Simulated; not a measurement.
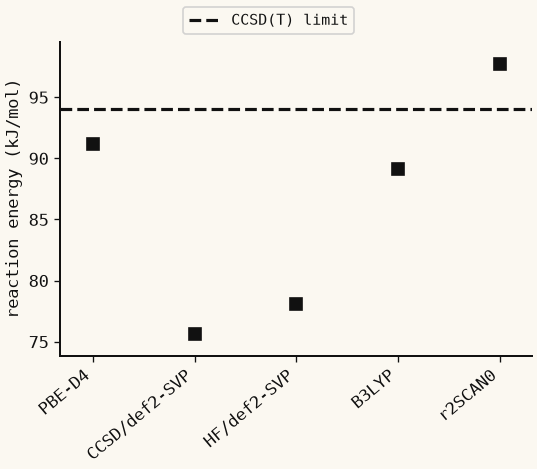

Electronic reaction energy of CH₆FNOSi (C[Si](N)(O)F) + AlNH₂Cl₂ ([NH2][Al]([Cl])[Cl]) → CH₄AlCl₂N (C[NH][Al]([Cl])[Cl]) + SiNH₄OF (N[SiH](O)F) (SMILES in brackets) at several levels (functionals in def2-TZVPP unless a basis is named), isolated molecules at PBE0-D4 triple-zeta geometries, minima by their frequencies, no zero-point or thermal terms. The line is frozen-core CCSD(T) at the basis limit (MP2 extrapolated from triple and quadruple zeta, plus CCSD(T) less MP2 in a smaller set). No dispersion term is added to B3LYP and r2SCAN0. The distance of CCSD/def2-SVP and HF/def2-SVP to the limit includes basis error.

### Which level comes closest to the line (CCSD(T) limit), and which misses most?

Closest PBE-D4 (91.1 kJ/mol), against 94.0 kJ/mol; farthest CCSD/def2-SVP (75.6 kJ/mol).

### What range do the values span, the line included?

From 75.6 kJ/mol (CCSD/def2-SVP) to 97.8 kJ/mol (r2SCAN0).

Caveats: one conformer of each flexible molecule.
